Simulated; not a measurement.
**How Al(111) screens a field**

Wanted: the response of a Al(111) slab to a perpendicular field.

Main program and level: unnamed code; plane-wave DFT, PBE, built-in PAW.

### 1. The starting structure

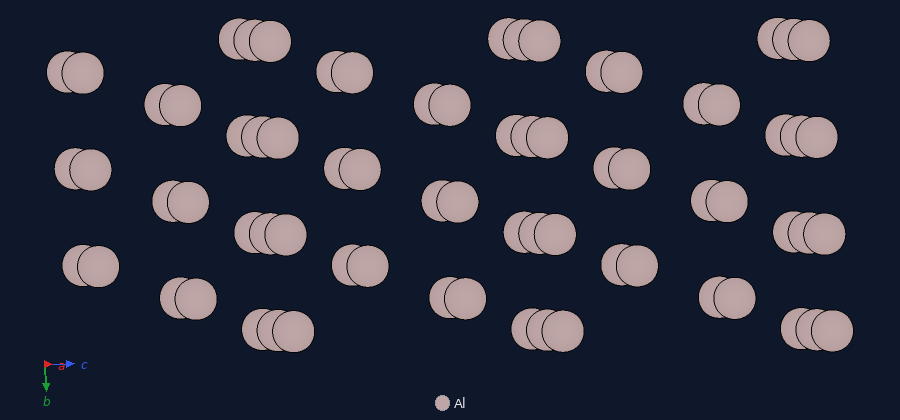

The starting structure, seen from the side, with the c axis across the page (aluminium light grey). 2×3×1 cells are drawn. Some periodic images of atoms are drawn too.

The cell holds 9 atoms: 9 Al. Cell: a = 2.864 Å, b = 2.864 Å, c = 36.706 Å, α = 90.0°, β = 90.0°, γ = 60.0°. Vacuum lies along c.

### 2. Single point, field 0

A sawtooth potential applies the field, turning back in the middle of the vacuum. With the dipole correction the typed value is the field outside the slab. The induced dipole is small, so the SCF threshold is tight.

The input, input.yaml:

```yaml
crystal:
  lattice:
    - [2.8637824638, 0.0, 0.0]
    - [1.4318912319, 2.4801083646, 0.0]
    - [0.0, 0.0, 36.7061487217]
  atoms:
    - { symbol: Al, position: [0.3333333333, 0.3333333333, 0.2451905284] }
    - { symbol: Al, position: [0.6666666667, 0.6666666667, 0.3088928963] }
    - { symbol: Al, position: [0.0, 0.0, 0.3725952642] }
    - { symbol: Al, position: [0.3333333333, 0.3333333333, 0.4362976321] }
    - { symbol: Al, position: [0.6666666667, 0.6666666667, 0.5] }
    - { symbol: Al, position: [0.0, 0.0, 0.5637023679] }
    - { symbol: Al, position: [0.3333333333, 0.3333333333, 0.6274047358] }
    - { symbol: Al, position: [0.6666666667, 0.6666666667, 0.6911071037] }
    - { symbol: Al, position: [0.0, 0.0, 0.7548094716] }
kpoints:
  mp_grid: { grid: [24, 24, 1] }
hamiltonian:
  xc: pbe
scf:
  occupations: { method: fermi_dirac, width: 0.1 }
  convergence: { dr2_threshold: 1.0e-10 }
efield:
  axis: 3
  dipole_correction: true
  ramp_position: 0.97
  ramp_width: 0.06
  amplitude: 0
output:
  forces: true
  write_potential: true
  write_density: true
  volumetric_format: npy
```

The run is started by

```bash
dft run input.yaml --threads 2 --pin off --max-ram 3072MiB --backend cpu --events-out ev --progress --plain --runs-dir out
```

Numbers of over 12 decimals in the logs are rounded to 6 here.

The log of the run:

```text
Engine: dft, x86_64-unknown-linux-gnu
Pseudopotentials: kind: paw
Pseudopotential: Al, paw, valence charge 3, recommended cutoff 420 eV (normal), Al.paw
Functional definition: PBE
  parameter kappa = 0.804
  parameter beta = 0.066725
  exchange = pbe_x(kappa = kappa, mu = beta*pi^2/3)
  correlation = pbe_c(beta = beta)
Crystal: 9 atoms, lattice volume = 260.705 Å³
Basis set: ecut = 420 eV, 5127 PW (Γ), exchange–correlation on 40×40×500 points (8 copies of the dense FFT grid, shifted against one another)
Bands: 23, of which v1, the nominal top of the filled ones, is band 14 counted from 1 (13 counted from 0)
Symmetry: 6 space group operations
k-points: 61 of 576 (time reversal used)
Non-local potential: Al, projectors of the file, l = 0: 2, l = 1: 2, l = 2: 1
PAW form: soft (Blöchl's): semilocal exchange-correlation on the pseudo side does not see the compensation charge
PAW one-centre angular grid: Al, 110 points (default); XC on 64 Gauss nodes
Initial density: superposition of atomic densities (neutral atoms: chi_scale 0, normalization atom), corrected by the library's trained network
Initial wavefunctions: pseudopotential atomic-orbital guess
Functional: x = pbe(κ = 0.804, μ = 0.219515), c = pbe(β = 0.066725)
SCF iter   1: F=—  HF=-4836.855960 eV  |F-HF|=—  |Δ(HF+E_count)|=         —  Δρ=8.87e-4  dr2=1.69e-2  ethr=1.77e-3  p=0.000 e·Å  D=8.57e-15 V/Å  ΔV_dip=-0.00 eV  dr2_dipole=5.70e-6  V_vac-E_F(+/−)=3.97/3.97 eV  ⟨swp⟩=10.8  Hψ=10475  notcnv=0
efield: sawtooth ramp at fractional position 0.9700 (set: `efield.ramp_position`, or a place that a band, a saddle search or an elastic batch's reference lends), width 0.0600; the density the first Hamiltonian is built on has a dipole p = 0.000 e·Å; the dipole correction subtracts the counter field D = 8.57e-15 V/Å, which shifts the + side's vacuum level by -0.00 eV against the − side's; the planar-averaged density in the ramp window peaks in size at 8.8e-6 e/Å³
preconditioner: auto → LDOS  [metal: Δε(μ)=0.016 eV  Ē_g=6.958 eV  σ=0.100 eV  W_gap=0.04  n_scr=20 (ndim 8)  ℏωp=11.9 eV  f_vac=0.364  D(μ)=3.75/eV (n_scr^D=18)  β→1.0]
SCF iter   2: F=—  HF=-4836.855845 eV  |F-HF|=—  |Δ(HF+E_count)|=   1.15e-4  Δρ=2.37e-4  dr2=2.57e-4  ethr=6.27e-5  p=-0.000 e·Å  D=-8.18e-6 V/Å  ΔV_dip=0.00 eV  dr2_dipole=5.08e-6  V_vac-E_F(+/−)=4.06/4.06 eV  ⟨swp⟩=2.2  Hψ=2455  notcnv=0  defer=33
SCF iter   3: F=—  HF=-4836.855885 eV  |F-HF|=—  |Δ(HF+E_count)|=   3.98e-5  Δρ=6.95e-5  dr2=6.48e-5  ethr=9.51e-7  p=-0.000 e·Å  D=-4.66e-6 V/Å  ΔV_dip=0.00 eV  dr2_dipole=1.04e-8  V_vac-E_F(+/−)=4.07/4.07 eV  ⟨swp⟩=2.7  Hψ=2725  notcnv=0  defer=33
SCF iter   4: F=—  HF=-4836.855947 eV  |F-HF|=—  |Δ(HF+E_count)|=   6.15e-5  Δρ=2.07e-5  dr2=8.46e-6  ethr=2.40e-7  p=0.000 e·Å  D=1.58e-6 V/Å  ΔV_dip=-0.00 eV  dr2_dipole=1.14e-8  V_vac-E_F(+/−)=4.06/4.06 eV  ⟨swp⟩=1.7  Hψ=1753  notcnv=0  defer=33
SCF iter   5: F=—  HF=-4836.855948 eV  |F-HF|=—  |Δ(HF+E_count)|=   1.01e-6  Δρ=4.57e-6  dr2=1.84e-7  ethr=3.13e-8  p=0.000 e·Å  D=6.02e-7 V/Å  ΔV_dip=-0.00 eV  dr2_dipole=4.99e-9  V_vac-E_F(+/−)=4.06/4.06 eV  ⟨swp⟩=1.9  Hψ=1678  notcnv=0  defer=33
SCF iter   6: F=—  HF=-4836.855934 eV  |F-HF|=—  |Δ(HF+E_count)|=   1.35e-5  Δρ=9.14e-7  dr2=4.66e-9  ethr=6.80e-10  p=0.000 e·Å  D=1.80e-8 V/Å  ΔV_dip=-0.00 eV  dr2_dipole=3.39e-10  V_vac-E_F(+/−)=4.06/4.06 eV  ⟨swp⟩=2.6  Hψ=2498  notcnv=0  defer=31
SCF iter   7: F=—  HF=-4836.855934 eV  |F-HF|=—  |Δ(HF+E_count)|=   1.45e-8  Δρ=2.47e-7  dr2=6.58e-10  ethr=1.73e-11  p=0.000 e·Å  D=1.01e-7 V/Å  ΔV_dip=-0.00 eV  dr2_dipole=1.30e-12  V_vac-E_F(+/−)=4.06/4.06 eV  ⟨swp⟩=2.7  Hψ=2467  notcnv=0  defer=31
SCF iter   8: F=-4836.855934 eV  HF=-4836.855934 eV  |F-HF|=6.64e-11  |Δ(HF+E_count)|=   2.50e-9  Δρ=7.07e-8  dr2=7.44e-11  ethr=1.00e-12  p=-0.000 e·Å  D=-4.85e-9 V/Å  ΔV_dip=0.00 eV  dr2_dipole=9.10e-13  V_vac-E_F(+/−)=4.06/4.06 eV  ⟨swp⟩=14.9  Hψ=9565  notcnv=0
SCF 1 converged in 8 iterations: F = -4836.855934 eV  dr2 = 7.44e-11
  greatest PAW one-centre occupation: 0.464 electrons in one spin orbital (limit 2), on the Al atom at site 0 (counted from 0), in its partial waves of l = 0
WARN: The output density's exchange-correlation potential varies sharply where the density is thin. Do not read a vacuum level from v_tot or v_xc, or from such a field of the output density. On a cell that repeats whose density bears no net charge and no dipole along the vacuum's axis use v_es (v_loc + v_h of the components); under efield.dipole_correction with no amplitude use v_es + v_field, which holds any externa [...]
SCF converged after 8 iterations
Free energy (F): -4836.855934 eV
Harris-Foulkes:  -4836.855934 eV  (|F-HF|=6.64e-11)
Internal energy: -4836.733637 eV  (E = F + TS)
E sigma→0 (E₀):  -4836.794786 eV
Entropy (-TS):   -0.122297 eV (-13.589 meV/atom)
Fermi energy:    2.811491 eV
Dipole field:    D = 0.000001 V/Å  (p = 0.000002 e·Å, saw-weighted, corrected)
Work function:   Φ+ = 4.0647 eV   Φ− = 4.0648 eV
Levels:          The Fermi level and band energies are counted from a zero that moves with the ramp; work functions are not
--- Per-component energies (eV) ---
  E_band       = -39.814412
  E_kinetic    = 200.444369
  E_local      = -10290.220528  (includes V_loc(G=0)·N_el)
  E_nonlocal   = 93.203086
  E_hartree    = 5123.377140
  E_xc         = -355.082155
  E_vxc        = -257.235498  (∫ρ·V_xc dr)
  E_paw        = -4205.796803  (= ΣΔE_a)
  E_vpaw       = -32.759558  (= ΣTr[D̂ρ^β])
  E_aug_tail   = -0.000020  (compensation charges beyond the density's cutoff)
  E_efield     = 0.000000  (sawtooth field / dipole correction)
  E_vefield    = 0.000000  (∫n·V_field dr)
  E_ewald      = 4597.341273
  E_smearing   = -0.122297  (= −TS)
  E_closure    = 0.000000  (closes the sum)
  Σ components = -4836.855934   (vs F -4836.855934, Δ=0.00e0)
--- Forces (eV/Å), atoms counted from 1 ---
  atom   1  Al     0.00000000     0.00000000    -0.04301119
  atom   2  Al     0.00000000     0.00000000     0.07109225
  atom   3  Al     0.00000000    -0.00000000    -0.02583386
  atom   4  Al    -0.00000000    -0.00000000     0.01299078
  atom   5  Al    -0.00000000     0.00000000    -0.00000005
  atom   6  Al     0.00000000     0.00000000    -0.01299086
  atom   7  Al     0.00000000     0.00000000     0.02583369
  atom   8  Al    -0.00000000    -0.00000000    -0.07109174
  atom   9  Al     0.00000000    -0.00000000     0.04301083
  max |Σ_I F_I| component: 1.55e-7 eV/Å
--- Band table (eV; the first three rows and the last of 61) ---
  k-point 0: bands = [... 10 lower, 0.2985, 1.7725, 3.2791, 4.7337, 5.9233, 6.6693, 6.9367, 7.8679, ... 5 higher]
  k-point 1: bands = [... 10 lower, 0.3377, 1.8113, 3.3173, 4.7715, 5.9620, 6.7092, 6.9774, 7.9066, ... 5 higher]
  k-point 2: bands = [... 10 lower, 0.4550, 1.9271, 3.4311, 4.8836, 6.0769, 6.8282, 7.0988, 8.0209, ... 5 higher]
  k-point 60: bands = [... 10 lower, 0.6998, 0.6998, 1.1140, 1.2806, 1.2806, 1.5790, 2.1896, 2.1896, ... 5 higher]
```

Elapsed: 8 s, on 2 threads of AMD EPYC 9R45, shared host; peak memory 0.67 GiB; 16 s of CPU time.

Reading the cycles: dr2 is the Hartree energy of the density residual (eV), the measure of convergence; HF is the Harris–Foulkes estimate of the energy, which meets the free energy F at convergence.

This step gave:

* energy at zero smearing: -4836.7948 eV
* work function, upper face: 4.065 eV
* dipole along the normal: 1.61e-6 e·Å

Running mean over 2.338 Å of the planar mean; the ramp of the sawtooth is left out. Table of electron's electrostatic potential energy less the Fermi level by z:

```csv
z (Å),electron's electrostatic potential energy less the Fermi level (eV)
4,4.06
6,3.97
8,-1.33
10,-4.56
12,-4.59
14,-4.59
16,-4.59
18,-4.59
20,-4.59
22,-4.59
24,-4.59
26,-4.59
28,-3.99
30,3.52
32,4.06
```

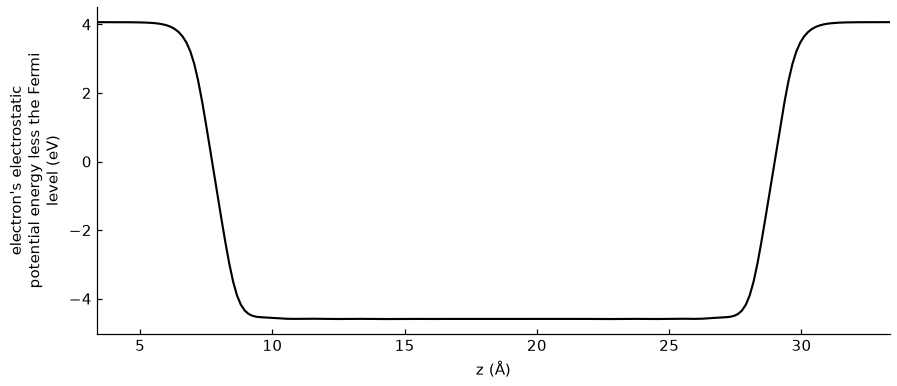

Electron's electrostatic potential energy less the Fermi level against z.

Force by atom:

```csv
atom,x (eV/Å),y (eV/Å),z (eV/Å),size
Al1,0.0000,0.0000,-0.0430,0.0430
Al2,0.0000,0.0000,0.0711,0.0711
Al3,0.0000,0.0000,-0.0258,0.0258
Al4,0.0000,0.0000,0.0130,0.0130
Al5,0.0000,0.0000,0.0000,0.0000
Al6,0.0000,0.0000,-0.0130,0.0130
Al7,0.0000,0.0000,0.0258,0.0258
Al8,0.0000,0.0000,-0.0711,0.0711
Al9,0.0000,0.0000,0.0430,0.0430
```

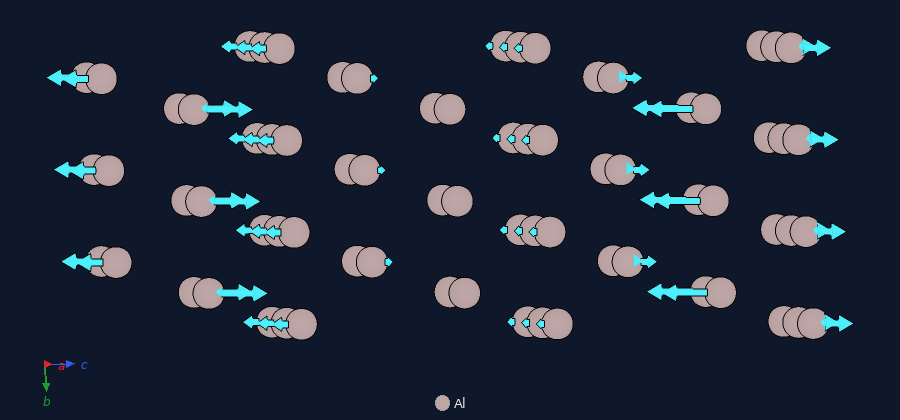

Force as arrows, the longest 0.0711 eV/Å. 2×3×1 cells are drawn. Some periodic images of atoms are drawn too.

The work function of the upper face is 4.06 eV.

### 3. Single point, field 0.05 V/Å

input.yaml, as its differences from that of step 2:

```diff
@@ -27,3 +27,3 @@
   ramp_width: 0.06
-  amplitude: 0
+  amplitude: 0.05
 output:
```

The log of the run:

```text
[...]
Crystal: 9 atoms, lattice volume = 260.705 Å³
Basis set: ecut = 420 eV, 5127 PW (Γ), exchange–correlation on 40×40×500 points (8 copies of the dense FFT grid, shifted against one another)
Bands: 23, of which v1, the nominal top of the filled ones, is band 14 counted from 1 (13 counted from 0)
Symmetry: 6 space group operations
k-points: 61 of 576 (time reversal used)
[...]
k-point 0: bands = [... 10 lower, 0.2984, 1.7724, 3.2789, 4.7330, 5.9170, 6.6426, 6.9467, 7.8521, ... 5 higher]
  k-point 1: bands = [... 10 lower, 0.3375, 1.8111, 3.3171, 4.7707, 5.9557, 6.6825, 6.9873, 7.8907, ... 5 higher]
  k-point 2: bands = [... 10 lower, 0.4549, 1.9270, 3.4309, 4.8829, 6.0709, 6.8016, 7.1083, 8.0046, ... 5 higher]
  k-point 60: bands = [... 10 lower, 0.6997, 0.6997, 1.1139, 1.2805, 1.2805, 1.5789, 2.1890, 2.1899, ... 5 higher]
[key lines of the parts left out:]
SCF converged after 10 iterations
Free energy (F): -4836.857021 eV
Fermi energy:    2.811372 eV
Dipole field:    D = 0.030167 V/Å  (p = 0.043464 e·Å, saw-weighted, corrected)
```

Wall time 9.4 s (2 threads); peak memory 0.62 GiB.

The dipole is 0.0435 e·Å.

### 4. Atoms held, field -0.05 V/Å

input.yaml, as its differences from that of step 3:

```diff
@@ -27,3 +27,3 @@
   ramp_width: 0.06
-  amplitude: 0.05
+  amplitude: -0.05
 output:
```

The log of the run:

```text
[...]
Crystal: 9 atoms, lattice volume = 260.705 Å³
Basis set: ecut = 420 eV, 5127 PW (Γ), exchange–correlation on 40×40×500 points (8 copies of the dense FFT grid, shifted against one another)
Bands: 23, of which v1, the nominal top of the filled ones, is band 14 counted from 1 (13 counted from 0)
Symmetry: 6 space group operations
k-points: 61 of 576 (time reversal used)
[...]
k-point 0: bands = [... 10 lower, 0.2984, 1.7724, 3.2789, 4.7330, 5.9170, 6.6426, 6.9467, 7.8521, ... 5 higher]
  k-point 1: bands = [... 10 lower, 0.3375, 1.8111, 3.3171, 4.7707, 5.9557, 6.6825, 6.9873, 7.8907, ... 5 higher]
  k-point 2: bands = [... 10 lower, 0.4549, 1.9270, 3.4309, 4.8829, 6.0709, 6.8016, 7.1083, 8.0046, ... 5 higher]
  k-point 60: bands = [... 10 lower, 0.6997, 0.6997, 1.1139, 1.2805, 1.2805, 1.5789, 2.1890, 2.1899, ... 5 higher]
[key lines of the parts left out:]
SCF converged after 10 iterations
Free energy (F): -4836.857021 eV
Fermi energy:    2.811372 eV
Dipole field:    D = -0.030167 V/Å  (p = -0.043464 e·Å, saw-weighted, corrected)
```

It took 9.5 s on 2 threads; peak memory 0.66 GiB; 19 s of CPU time.

The dipole is -0.0435 e·Å.

### 5. Single point, field 0.1 V/Å

input.yaml, as its differences from that of step 4:

```diff
@@ -27,3 +27,3 @@
   ramp_width: 0.06
-  amplitude: -0.05
+  amplitude: 0.1
 output:
```

The log of the run:

```text
[...]
Crystal: 9 atoms, lattice volume = 260.705 Å³
Basis set: ecut = 420 eV, 5127 PW (Γ), exchange–correlation on 40×40×500 points (8 copies of the dense FFT grid, shifted against one another)
Bands: 23, of which v1, the nominal top of the filled ones, is band 14 counted from 1 (13 counted from 0)
Symmetry: 6 space group operations
k-points: 61 of 576 (time reversal used)
[...]
k-point 0: bands = [... 10 lower, 0.2980, 1.7720, 3.2783, 4.7308, 5.8972, 6.5757, 6.9651, 7.8242, ... 5 higher]
  k-point 1: bands = [... 10 lower, 0.3372, 1.8107, 3.3164, 4.7686, 5.9362, 6.6156, 7.0054, 7.8626, ... 5 higher]
  k-point 2: bands = [... 10 lower, 0.4545, 1.9266, 3.4303, 4.8808, 6.0519, 6.7346, 7.1258, 7.9761, ... 5 higher]
  k-point 60: bands = [... 10 lower, 0.6993, 0.6993, 1.1135, 1.2801, 1.2801, 1.5785, 2.1882, 2.1900, ... 5 higher]
[key lines of the parts left out:]
SCF converged after 10 iterations
Free energy (F): -4836.860280 eV
Fermi energy:    2.811012 eV
Dipole field:    D = 0.060336 V/Å  (p = 0.086929 e·Å, saw-weighted, corrected)
```

It took 9.3 s on 2 threads; peak memory 0.65 GiB.

The dipole is 0.0869 e·Å.

### 6. Atoms held, field -0.1 V/Å

input.yaml, as its differences from that of step 5:

```diff
@@ -27,3 +27,3 @@
   ramp_width: 0.06
-  amplitude: 0.1
+  amplitude: -0.1
 output:
```

The log of the run:

```text
[...]
Crystal: 9 atoms, lattice volume = 260.705 Å³
Basis set: ecut = 420 eV, 5127 PW (Γ), exchange–correlation on 40×40×500 points (8 copies of the dense FFT grid, shifted against one another)
Bands: 23, of which v1, the nominal top of the filled ones, is band 14 counted from 1 (13 counted from 0)
Symmetry: 6 space group operations
k-points: 61 of 576 (time reversal used)
[...]
k-point 0: bands = [... 10 lower, 0.2980, 1.7720, 3.2783, 4.7308, 5.8972, 6.5756, 6.9651, 7.8242, ... 5 higher]
  k-point 1: bands = [... 10 lower, 0.3372, 1.8107, 3.3164, 4.7686, 5.9362, 6.6156, 7.0054, 7.8626, ... 5 higher]
  k-point 2: bands = [... 10 lower, 0.4545, 1.9266, 3.4303, 4.8808, 6.0519, 6.7346, 7.1258, 7.9761, ... 5 higher]
  k-point 60: bands = [... 10 lower, 0.6993, 0.6993, 1.1135, 1.2801, 1.2801, 1.5785, 2.1882, 2.1900, ... 5 higher]
[key lines of the parts left out:]
SCF converged after 10 iterations
Free energy (F): -4836.860280 eV
Fermi energy:    2.811012 eV
Dipole field:    D = -0.060336 V/Å  (p = -0.086930 e·Å, saw-weighted, corrected)
```

It took 7.7 s on 2 threads; peak memory 0.64 GiB.

The dipole is -0.0869 e·Å.

### 7. Atoms held, field 0.2 V/Å

input.yaml, as its differences from that of step 6:

```diff
@@ -27,3 +27,3 @@
   ramp_width: 0.06
-  amplitude: -0.1
+  amplitude: 0.2
 output:
```

The log of the run:

```text
[...]
Crystal: 9 atoms, lattice volume = 260.705 Å³
Basis set: ecut = 420 eV, 5127 PW (Γ), exchange–correlation on 40×40×500 points (8 copies of the dense FFT grid, shifted against one another)
Bands: 23, of which v1, the nominal top of the filled ones, is band 14 counted from 1 (13 counted from 0)
Symmetry: 6 space group operations
k-points: 61 of 576 (time reversal used)
[...]
k-point 0: bands = [... 10 lower, 0.2965, 1.7703, 3.2757, 4.7215, 5.8063, 6.3959, 6.9768, 7.7811, ... 5 higher]
  k-point 1: bands = [... 10 lower, 0.3357, 1.8091, 3.3139, 4.7593, 5.8460, 6.4354, 7.0167, 7.8193, ... 5 higher]
  k-point 2: bands = [... 10 lower, 0.4531, 1.9249, 3.4278, 4.8718, 5.9642, 6.5531, 7.1357, 7.9317, ... 5 higher]
  k-point 60: bands = [... 10 lower, 0.6978, 0.6979, 1.1121, 1.2787, 1.2787, 1.5771, 2.1859, 2.1895, ... 5 higher]
[key lines of the parts left out:]
SCF converged after 10 iterations
Free energy (F): -4836.873321 eV
Fermi energy:    2.809565 eV
Dipole field:    D = 0.120685 V/Å  (p = 0.173877 e·Å, saw-weighted, corrected)
```

Elapsed: 9.1 s, on 2 threads; peak memory 0.62 GiB.

The dipole is 0.174 e·Å.

### 8. Atoms held, field -0.2 V/Å

input.yaml, as its differences from that of step 7:

```diff
@@ -27,3 +27,3 @@
   ramp_width: 0.06
-  amplitude: 0.2
+  amplitude: -0.2
 output:
```

The log of the run:

```text
[...]
Crystal: 9 atoms, lattice volume = 260.705 Å³
Basis set: ecut = 420 eV, 5127 PW (Γ), exchange–correlation on 40×40×500 points (8 copies of the dense FFT grid, shifted against one another)
Bands: 23, of which v1, the nominal top of the filled ones, is band 14 counted from 1 (13 counted from 0)
Symmetry: 6 space group operations
k-points: 61 of 576 (time reversal used)
[...]
k-point 0: bands = [... 10 lower, 0.2965, 1.7703, 3.2757, 4.7215, 5.8063, 6.3959, 6.9768, 7.7811, ... 5 higher]
  k-point 1: bands = [... 10 lower, 0.3357, 1.8091, 3.3139, 4.7593, 5.8460, 6.4354, 7.0167, 7.8192, ... 5 higher]
  k-point 2: bands = [... 10 lower, 0.4531, 1.9249, 3.4278, 4.8718, 5.9642, 6.5531, 7.1357, 7.9317, ... 5 higher]
  k-point 60: bands = [... 10 lower, 0.6978, 0.6979, 1.1121, 1.2787, 1.2787, 1.5771, 2.1859, 2.1895, ... 5 higher]
[key lines of the parts left out:]
SCF converged after 10 iterations
Free energy (F): -4836.873321 eV
Fermi energy:    2.809565 eV
Dipole field:    D = -0.120685 V/Å  (p = -0.173877 e·Å, saw-weighted, corrected)
```

The job ended after 9.3 s (2 threads; peak memory 0.65 GiB; 18 s of CPU time).

The dipole is -0.174 e·Å.

(Continued in part 2 of 2.)

[Logs are printed without paths, hosts, clocks, repeated set-up lines and the standing remarks that a program may print on its own settings, such as how far it seeks lower states.]

[Hosts, paths, dates, database ids (printed as entryN), source tags and the programs' standing remarks are cut or masked in the printed files.]

[Maps of the electrostatic potential energy from the program leave out the sawtooth potential of an applied field or a dipole correction, so their vacuum need not be flat; planar profiles and work functions include it.]
